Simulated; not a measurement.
# Structure of SnPt

SnPt, trigonal, space group P3̄m1 (No. 164), with a = 4.352 Å and c = 5.345 Å. This is the relaxed structure, by LDA.

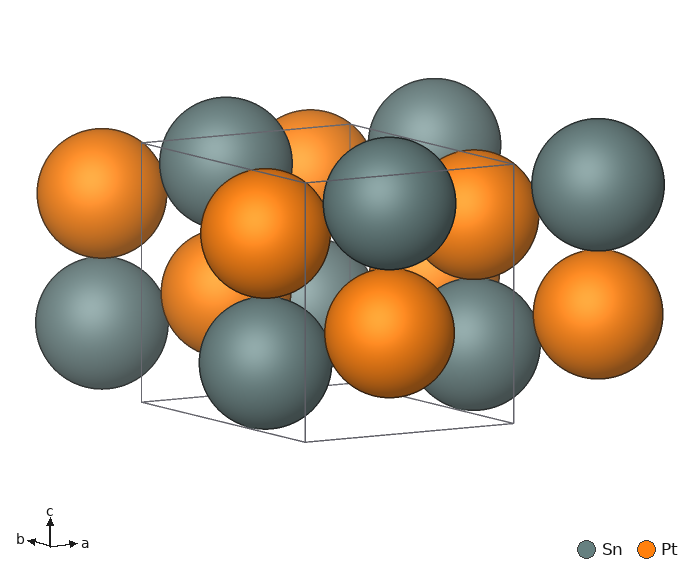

Balls are drawn so that nearest neighbours touch.

Each Sn has five Pt neighbours, 2.63–2.68 Å away. Around each Pt lie five Sn, 2.63–2.68 Å away.

The conventional cell holds 2 formula units in 87.7 Å³, which makes a density of 11.89 g/cm³. The structure was constructed for the calculation and doesn't come from an experiment.

Measured cost: 81 s on 4 threads of Arm Neoverse N1, shared host (cell relaxation, LDA, SnPt, 4 atoms, k-mesh 10×10×8, cutoff 420 eV).
